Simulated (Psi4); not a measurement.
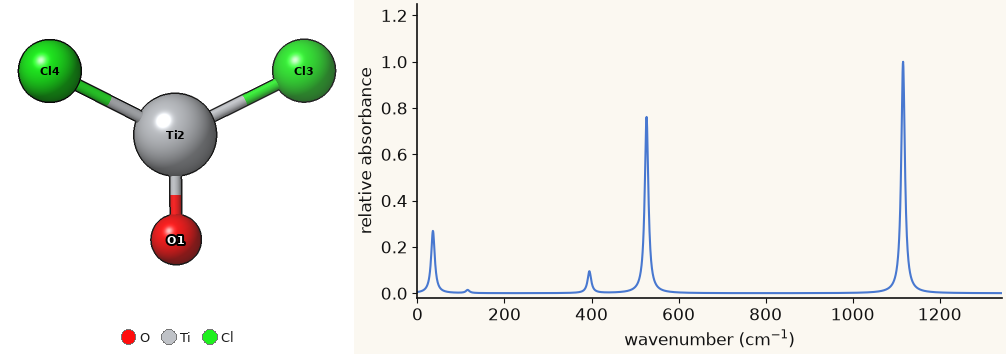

Infrared spectrum of TiOCl₂, SMILES [O]=[Ti]([Cl])[Cl], singlet. Unscaled harmonic wavenumbers and double-harmonic intensities, PBE0/def2-TZVP (dispersion D4) with Psi4 1.11, at a geometry relaxed at this level, isolated molecule. Lorentzian lines of 10 cm⁻¹ full width. Close modes add up in the curve.

### Which lines are the most intense?

1115.8 cm⁻¹ (257.7 km/mol), 526.5 cm⁻¹ (196.1 km/mol) and 35.6 cm⁻¹ (69.4 km/mol).

### List the modes.

```tsv
cm⁻¹	km/mol
35.6	69.4
115.4	3.5
213.8	0.0
395.1	24.3
526.5	196.1
1115.8	257.7
```

Run time: the Psi4 run behind this (4 atoms in its input) took 7.6 min of wall time on 2 threads of Intel Xeon at 2.5 GHz (Skylake/Cascade Lake). The host was shared with other jobs, which can slow a run.
